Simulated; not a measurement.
**Calibrating r2SCAN-D4/def2-TZVPP on molecular compounds of N**

The vertical ionisation energy (cation less neutral) in eV of 6 molecular compounds of N: x at r2SCAN-D4/def2-TZVPP, y at CCSD(T)/def2-TZVPP. Shapes, held fixed at every level: PBE0-D4/def2-TZVP. Flexible molecules stand in one conformer, not always the lowest. Programs: an electronic-structure code.

| molecule | x (eV) | y (eV) |
| --- | --- | --- |
| C4H12ClNSi (SMILES CC(C)N(C)[SiH2]Cl) | 8.42 | 8.73 |
| C2H9GeN (SMILES CC[NH][GeH3]) | 8.57 | 8.85 |
| C2H10BNSi2 (SMILES BN(C=C)[SiH2][SiH3]) | 8.76 | 9.08 |
| C6H16BN (SMILES BN(CC)C(C)(C)C) | 8.87 | ? |
| CH8BGeN (SMILES B[N](C)[GeH3]) | 9.63 | 9.95 |
| CH10BNSi2 (SMILES BN([SiH3])[SiH2]C) | 9.84 | 10.42 |

Problem. Fit y = c + s·x to the known rows and predict y for C6H16BN.

Solution. 
1. Means of the 5 rows: x = 9.0440, y = 9.406.
2. Σ(Δx)² = 1.6717, Σ(Δx·Δy) = 1.9039, so the slope is 1.9039/1.6717 = 1.1389.
3. Intercept: 9.406 − (1.1389) × 9.0440 = -0.894. The largest residual of the fit is 0.12.
4. C6H16BN: -0.894 + 1.1389 × 8.87 = 9.21 eV.

CCSD(T)/def2-TZVPP gives 9.21 eV, so the prediction is off by 0.00 eV: they agree to the digits shown. Uncorrected, r2SCAN-D4/def2-TZVPP misses C6H16BN by -0.34 eV, and the other rows by 0.36 on average. The line removes about 100 % of this miss, partly by chance. Left out in turn, the other rows are missed by 0.11 eV on average, so much of the error is systematic among these molecules. Cations run unrestricted. Relativity is left out for Ge. Outer-core shells of Ge are correlated, in sets that cover them unevenly.

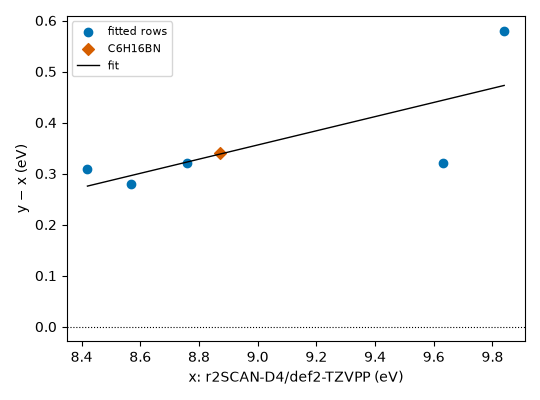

The correction y − x against x, with the fitted line and the withheld molecule.

Wall time of the runs with 12 to 24 atoms in the input: r2SCAN-D4/def2-TZVPP single point (6 runs), 2.9 to 12 s each on 2 to 4 threads, plus one NVIDIA H100 GPU for 4 of the runs; CCSD(T)/def2-TZVPP single point (6 runs), 3.3 to 43 s each on one NVIDIA H100 GPU, with 2 to 4 threads. They ran on 2 to 4 threads of AMD EPYC 7R13 (where recorded), plus one NVIDIA H100 GPU for 10 of the runs. This isn't a like-for-like benchmark. Some hosts and some GPUs were shared, so the times are rough. The program was a development build.
